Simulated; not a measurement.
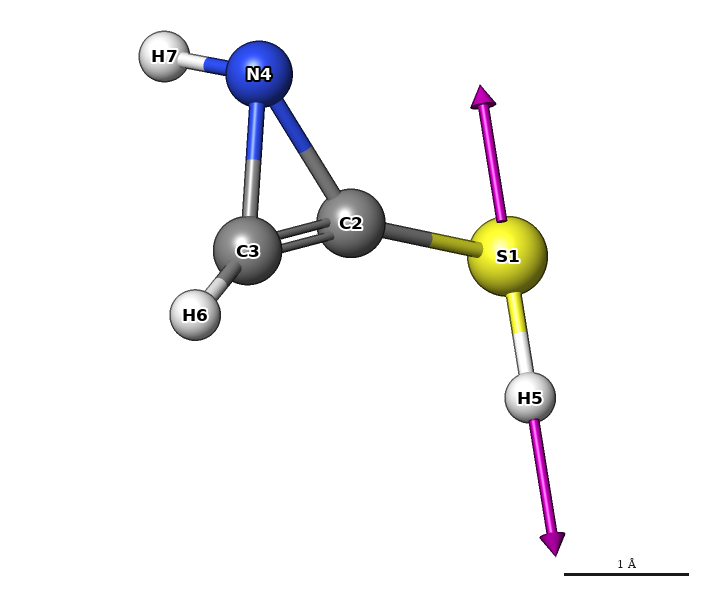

Arrows show the forces on the atoms, 0.2 Å of arrow for 1 eV/Å; forces under a tenth of the largest aren't drawn. Level of theory: PBE0-D4/def2-TZVP.

Along which bond is the force strongest?

S1–H5, now 1.196 Å: the forces push its atoms apart, so a first step downhill lengthens it.

List the force components in the frame of the picture (x right, y up, z towards the viewer), in eV/Å.

```
atom     Fx     Fy     Fz
  S1  −0.89   5.55  −1.42
  C2   0.00   0.00   0.00
  C3   0.00   0.00   0.00
  N4   0.00   0.00   0.00
  H5   0.89  −5.55   1.43
  H6   0.00   0.00   0.00
  H7   0.00   0.00   0.00
```

The run behind this (7 atoms in its input) took 14 s (wall time) on 2 threads (processor not recorded). The program was a development build.
